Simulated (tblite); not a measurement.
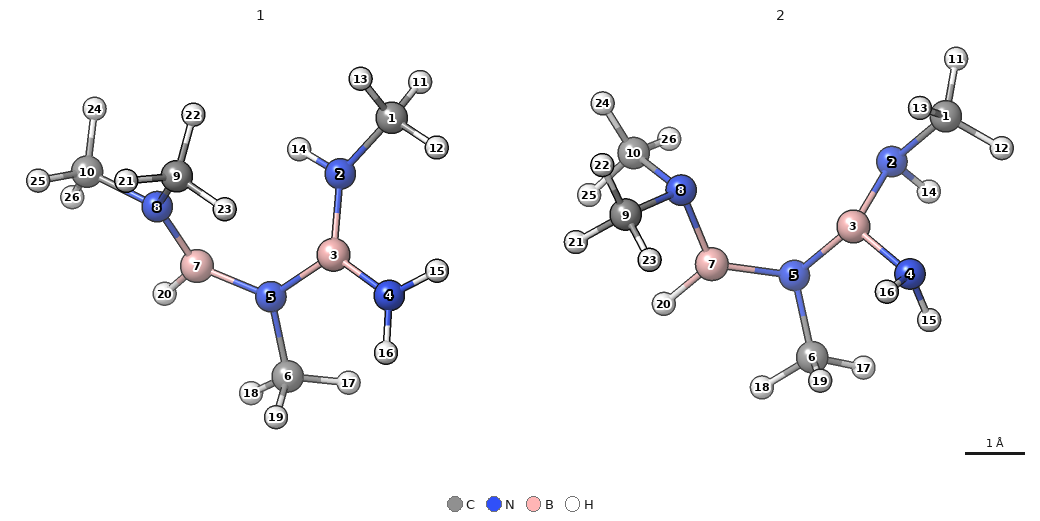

Two geometries of C4H16B2N4, drawn at one scale. One is the start of a relaxation, the other its converged end. Style: ball-and-stick. Shown face on.

Method: GFN2-xTB geometry optimisation, gas phase in tblite 0.8.0. 

**Which one is relaxed?**

Structure 1 is the relaxed one. The energy falls by 90.8 kcal/mol in 182 geometry steps. H22 moves most after the best rigid fit: 2.29 Å. By element the largest moves are H 2.29 Å, C 1.42 Å, N 0.90 Å, B 0.61 Å. Among the contacts that change: N2–B3 1.538 → 1.415 Å, B7–N8 1.528 → 1.407 Å, B3–N4 1.513 → 1.413 Å, B3–N5 1.536 → 1.454 Å. Bond angles that change, for instance: C1–N2–B3 110.3° → 129.9°, B7–N8–C9 106.8° → 126.1°, B7–N8–C10 104.4° → 122.3°.

Cost: the GFN2-xTB geometry optimisation behind this (26 atoms in its input) took 2.9 s on one thread of Arm Neoverse N1, with a peak memory of 0.19 GiB. The host was shared with other jobs.
